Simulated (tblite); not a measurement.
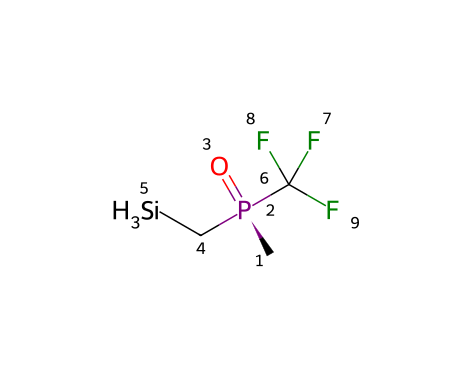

Skeletal drawing with numbered atoms; wedges and dashes mark any stereocentres. The configuration is that of a computed structure (GFN2-xTB).

**Give the R/S and E/Z labels.**

P2: R.

**Give a SMILES with the stereochemistry.**

C[P@](=O)(C[SiH3])C(F)(F)F
